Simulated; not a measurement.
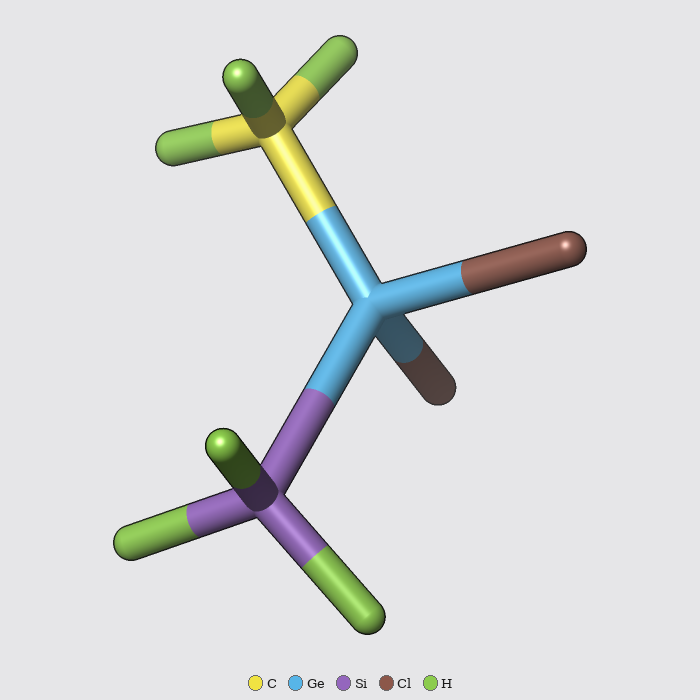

Starting geometry of the run.

Input:

```yaml
crystal:
  periodic: [false, false, false]
  atoms:
    - {symbol: C, position_ang: [-1.733905, 0.420229, 0.561647]}
    - {symbol: Ge, position_ang: [-0.039297, 0.553615, -0.370407]}
    - {symbol: Si, position_ang: [1.660946, -1.086722, -0.052560]}
    - {symbol: Cl, position_ang: [-0.479774, 0.618252, -2.488284]}
    - {symbol: Cl, position_ang: [0.819315, 2.473748, 0.138992]}
    - {symbol: H, position_ang: [-2.231561, -0.510616, 0.287398]}
    - {symbol: H, position_ang: [-2.359475, 1.265354, 0.274287]}
    - {symbol: H, position_ang: [-1.563531, 0.443295, 1.638581]}
    - {symbol: H, position_ang: [2.042145, -1.110685, 1.382534]}
    - {symbol: H, position_ang: [2.821072, -0.710422, -0.894526]}
    - {symbol: H, position_ang: [1.129564, -2.413149, -0.457062]}
basis:
  gaussian: {orbitals: def2-SVP}
hamiltonian: {xc: {name: PBE}, dispersion: d4}
md: {timestep: 1 fs, n_steps: 30, ensemble: nvt_langevin, temperature: 1500, initial_velocities: maxwell_boltzmann, friction: 0.01, seed: 957}
```

It was started with:

```sh
dft run in.yaml --threads 2 --pin off --events-out ev --progress --plain --max-ram 32768MiB --backend cpu
```

Output (its end):

```
mean field -90534.79686844 eV, -3327.0924182257 hartree, gradient 2.1e-5 eV, S^2 0.000000; 1 other end points of the search recorded, 0 dependent functions left out
the calculation of the forces begins
reference -90534.79690719 eV, -3327.0924196500 hartree; 46, 46 occupied and 84, 84 virtual orbitals, 1443 factors
md step    30: t =    30.00 fs  T =  1029.4 K  F+E_penalty+E_count = -90535.11372924 eV  E_kin = 1.463711 eV  (28 SCF iters, 5 dispersion substeps)
Total energy: -90535.11376799 eV, -3327.1040640695 hartree
Atom 0 at    -1.804581     0.224492     0.401412 Å, force    -1.098406     2.223965    -2.004071 eV/Å
Atom 1 at     0.068770     0.480288    -0.334348 Å, force    -2.110369     1.661475    -0.527007 eV/Å
Atom 2 at     1.678476    -1.160739    -0.058241 Å, force     2.375445     0.621283     0.820527 eV/Å
Atom 3 at    -0.730112     0.717822    -2.538058 Å, force     0.893563    -0.257193     1.221693 eV/Å
Atom 4 at     0.829348     2.562719     0.252673 Å, force    -0.344764    -1.340416    -0.299756 eV/Å
Atom 5 at    -2.231419    -0.699973    -0.027004 Å, force     0.252479    -0.536953     0.424975 eV/Å
Atom 6 at    -2.267918     0.959968    -0.446768 Å, force     0.625363    -1.000078     2.004063 eV/Å
Atom 7 at    -2.246355     0.508618     1.415988 Å, force     0.938311    -0.352346    -0.851408 eV/Å
Atom 8 at     2.004880    -1.109987     1.485131 Å, force    -0.420348    -0.241221    -0.973775 eV/Å
Atom 9 at     3.013440    -0.596500    -0.696501 Å, force    -1.005730    -0.592578     0.246912 eV/Å
Atom 10 at     1.273113    -2.499312    -0.557209 Å, force    -0.105542    -0.185939    -0.062152 eV/Å
Dipole moment:     0.014598    -0.605196     0.368113 e Å
```

The calculation finished and met its thresholds.

The run behind this (11 atoms in its input) took 74 s (wall time) on 2 threads of AMD EPYC 7R13. The host was shared, so the time is rough. The program was a development build.
